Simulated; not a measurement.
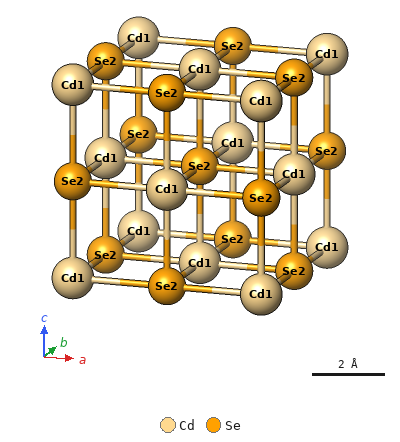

The structure as given in the input (ball-and-stick view of the cell 4 times as large as that of the calculation, set on its symmetry axes, seen slightly off an axis; atoms are numbered from 1 in the order of the input). Near neighbours in the crystal (not all of them lie inside the picture): Cd has 6 Se at 2.78 Å; Se has 6 Cd at 2.78 Å.

**Single-point calculation, with input and output: CdSe**

System: CdSe (2 atoms in the cell).
Method: DFT, LDA, all-electron PAW with datasets made for the crystal, scalar-relativistic, no spin polarisation.

It belongs to a series of runs on one base structure; here: volume scaled by 1, crystal datasets. Figures and captions count atoms from 1; the log counts them from 0 in places.

**The input**
```yaml
crystal:
  lattice:
    - [0.0, 2.7816070569, 2.7816070569]
    - [2.7816070569, 0.0, 2.7816070569]
    - [2.7816070569, 2.7816070569, 0.0]
  atoms:
    - { symbol: Cd, position: [0.0, 0.0, 0.0] }
    - { symbol: Se, position: [0.5, 0.5, 0.5] }
kpoints:
  mp_grid: { grid: [12, 12, 12] }
scf:
  occupations: { method: fermi_dirac, width: 0.05 }
hamiltonian:
  xc: lda
  pseudopotentials: { kind: all_electron, datasets: crystal }
output:
  forces: true
  stress: true
  eigenvalues: true
```

Run on 1 thread of Intel Xeon (Granite Rapids), 64 GiB of memory available, shared host.

Command:
```bash
dft run input.yaml --threads 1 --pin off --max-ram 2048MiB --backend cpu --events-out ev --progress --plain --runs-dir out
```

**Output**
```
hamiltonian.pseudopotentials.datasets: crystal makes datasets for this crystal and solves the spheres of its atoms anew in each pass: cutoff 260.0 eV, the density's 1040.0 eV; recipe 8f7ef96c9829.33, for an error of 0.50 meV an atom under PBE, 1.0 meV for the cell; an energy difference from a run of another recipe may be off by several times the error for the cell, under r2SCAN by more, where some 0.1 meV an atom stays at smaller errors; Se in spheres of 1.376 Å, 6 of its electrons in bands; Cd in spheres of 1.376 Å, 12 of its electrons in bands, 8 on its site; only band paths and densities of states list, in semicore columns, the levels of the semicore shells that are solved separately: 4s of Cd, 4p of Cd
Engine: dft, x86_64-unknown-linux-gnu
Pseudopotentials: kind: all_electron
Pseudopotential: Cd, paw, valence charge 20, recommended cutoff 260 eV (normal), crystal/all_electron/lda/scalar/gaussian/Cd, Koelling and Harmon's equation, gaussian nucleus
Pseudopotential: Se, paw, valence charge 6, recommended cutoff 260 eV (normal), crystal/all_electron/lda/scalar/gaussian/Se, Koelling and Harmon's equation, gaussian nucleus
Functional definition: SPW92
  exchange = slater_x
  correlation = pw_c
Crystal: 2 atoms, lattice volume = 43.044 Å³
Basis set: ecut = 260 eV, 411 PW (Γ)
Bands: 13, of which v1, the nominal top of the filled ones, is band 9 counted from 1 (8 counted from 0)
Symmetry: 48 space group operations
Space group: Fm-3m (ITA 225), of the structure as read, at distance tolerance 3.5e-5 Å
k-points: 72 of 1728
Non-local potential: Cd, projectors of the file, l = 0: 1, l = 1: 1, l = 2: 2
Non-local potential: Se, projectors of the file, l = 0: 1, l = 1: 1
PAW form: soft (Blöchl's): semilocal exchange-correlation on the pseudo side does not see the compensation charge
PAW one-centre angular grid: Cd, 590 points (default); XC on its mesh's 1869 points in the sphere
PAW one-centre angular grid: Se, 110 points (default); XC on its mesh's 1903 points in the sphere
Initial density: superposition of atomic densities (neutral atoms: chi_scale 0, normalization atom)
Initial wavefunctions: pseudopotential atomic-orbital guess
Functional: x = slater, c = lda
iter 1 solved again at ethr=6.34e-3 eV; its pass at ethr=1.00e-1 eV (dr2=1.14e0 eV) is discarded
SCF iter   1: F=—  HF=-218140.358368 eV  |F-HF|=—  |Δ(HF+E_count)|=         —  Δρ=3.49e-2  dr2=1.18e0  ethr=6.34e-3  ⟨swp⟩=3.1  Hψ=5453  notcnv=0
preconditioner: auto → none  [insulator: Δε(μ)=0.349 eV  Ē_g=11.933 eV  σ=0.050 eV  W_gap=0.84  n_scr=14 (ndim 8)  ℏωp=24.0 eV  f_vac=0.000  D(μ)=0.07/eV (n_scr^D=0)  ε∞_Penn≈5.0]
iter 2 solved again at ethr=3.28e-4 eV; its pass at ethr=6.34e-3 eV (dr2=5.90e-2 eV) is discarded
SCF iter   2: F=—  HF=-218139.955223 eV  |F-HF|=—  |Δ(HF+E_count)|=   4.03e-1  Δρ=1.27e-2  dr2=6.06e-2  ethr=3.28e-4  ⟨swp⟩=2.0  Hψ=4248  notcnv=0
SCF iter   3: F=—  HF=-218139.918966 eV  |F-HF|=—  |Δ(HF+E_count)|=   3.63e-2  Δρ=4.41e-3  dr2=6.98e-3  ethr=3.28e-4  ⟨swp⟩=3.0  Hψ=2457  notcnv=0
SCF iter   4: F=—  HF=-218139.916864 eV  |F-HF|=—  |Δ(HF+E_count)|=   2.10e-3  Δρ=2.31e-3  dr2=1.51e-3  ethr=3.88e-5  ⟨swp⟩=3.0  Hψ=2735  notcnv=0
SCF iter   5: F=—  HF=-218139.917196 eV  |F-HF|=—  |Δ(HF+E_count)|=   3.31e-4  Δρ=5.25e-4  dr2=8.17e-5  ethr=8.36e-6  ⟨swp⟩=3.0  Hψ=2062  notcnv=0
SCF iter   6: F=—  HF=-218139.917232 eV  |F-HF|=—  |Δ(HF+E_count)|=   3.60e-5  Δρ=1.82e-4  dr2=9.32e-6  ethr=4.54e-7  ⟨swp⟩=3.0  Hψ=2413  notcnv=0
SCF iter   7: F=—  HF=-218139.917257 eV  |F-HF|=—  |Δ(HF+E_count)|=   2.49e-5  Δρ=9.14e-6  dr2=2.26e-8  ethr=5.18e-8  ⟨swp⟩=3.0  Hψ=1924  notcnv=0
SCF iter   8: F=-218139.917257 eV  HF=-218139.917257 eV  |F-HF|=1.57e-9  |Δ(HF+E_count)|=   7.59e-7  Δρ=1.59e-6  dr2=1.41e-9  ethr=1.26e-10  ⟨swp⟩=4.0  Hψ=2339  notcnv=0
SCF 1 converged in 8 iterations: F = -218139.917260 eV  dr2 = 1.41e-9
  Residual-converged pass: ⟨swp⟩=2.0  Hψ=1555  notcnv=0  max |occ|·‖R‖ = 5.1e-6 eV (tolerance 5.3e-6 eV)  dr2=1.39e-9  dr2_onsite=6.11e-9  max |Δocc| = 4.9e-10
  greatest PAW one-centre occupation: 0.965 electrons in one spin orbital (limit 2), on the Cd atom at site 0 (counted from 0), in its partial waves of l = 2
SCF converged after 8 iterations
Free energy (F): -218139.917260 eV
Harris-Foulkes:  -218139.917260 eV  (|F-HF|=1.57e-9)
Internal energy: -218139.912799 eV  (E = F + TS)
E sigma→0 (E₀):  -218139.915029 eV
Entropy (-TS):   -0.004461 eV (-2.230 meV/atom)
Past the cutoff: the bands carry plane waves up to 1.75 times it, of which those up to 1.5 times it add -0.000159 eV an atom, each by itself; the spheres take 0.000356 eV an atom off the energy for waves past 1.75 times it
By the cutoff:   a pressure is off by up to 0.007 GPa (1.2 times the spheres' own share and the shells' term, over an atom's volume, and 0.004 GPa: a bound that held against runs at twice the plane waves)
Past the cutoffs: a stress includes 0.0007 GPa for waves and charges beyond them, in addition to the slope of what the spheres take
In the spheres:  the bands' charges fall short by 4.5e-6 e at most (sound up to 1e-3), those of shells solved beside the bands by 1.7e-7 e (sound up to 5e-4)
Fermi energy:    12.324463 eV
--- Per-component energies (eV) ---
  E_band       = 100.076758
  E_kinetic    = 209.184661
  E_local      = -2984.098311  (includes V_loc(G=0)·N_el)
  E_nonlocal   = 276.815069
  E_hartree    = 1495.813797
  E_xc         = -118.373747
  E_vxc        = -145.810423  (∫ρ·V_xc dr)
  E_paw        = -220706.133157  (= ΣΔE_a)
  E_vpaw       = -6860.071857  (= ΣTr[D̂ρ^β])
  E_ewald      = -2925.549226
  E_smearing   = -0.004461  (= −TS)
  E_closure    = 6612.428115  (closes the sum)
  Σ components = -218139.917260   (vs F -218139.917260, Δ=0.00e0)
  The terms above E_closure are by the made datasets' own strengths, without shells solved beside the bands.
--- Forces (eV/Å), atoms counted from 1 ---
  atom   1  Cd    -0.00000000     0.00000000    -0.00000000
  atom   2  Se     0.00000000    -0.00000000     0.00000000
  max |Σ_I F_I| component: 2.85e-30 eV/Å
--- Stress (GPa, compression-positive) ---
        0.041938       0.000000      -0.000000
        0.000000       0.041938      -0.000000
       -0.000000      -0.000000       0.041938
  P = ⅓ Tr σ = 0.0419 GPa (0.419 kbar)
  It holds what live shells' own plane waves past their cutoff add
--- Band table (eV; the first three rows and the last of 72) ---
  k-point 0: bands = ["-1.2966", "4.1993", "4.1993", "4.2215", "4.2215", "4.2215", "11.5008", "11.5008", "11.5008", "12.5398", "21.0549"]
  k-point 1: bands = ["-1.2361", "4.1796", "4.1796", "4.2150", "4.2319", "4.2319", "10.6290", "11.5460", "11.5460", "13.3965", "20.1824"]
  k-point 2: bands = ["-1.0623", "4.1222", "4.1222", "4.1931", "4.2653", "4.2653", "9.4553", "11.6733", "11.6733", "14.4722", "19.2007"]
  k-point 71: bands = ["-0.1938", "4.0521", "4.2188", "4.2188", "4.4767", "4.9273", "8.6458", "8.6458", "8.8421", "15.4256", "18.1727"]
```

**Key numbers**

- outcome: converged
- space group (tolerance 0.01 Å): Fm-3m (225)
- electrons in bands (core shells apart): 18
- free energy: −218139.9173 eV
- Fermi energy: 12.324 eV
- pressure: 0.04 GPa
- largest force (length of the vector): under 0.001 eV/Å
- wall time: 5.7 s
- peak memory: 0.52 GiB
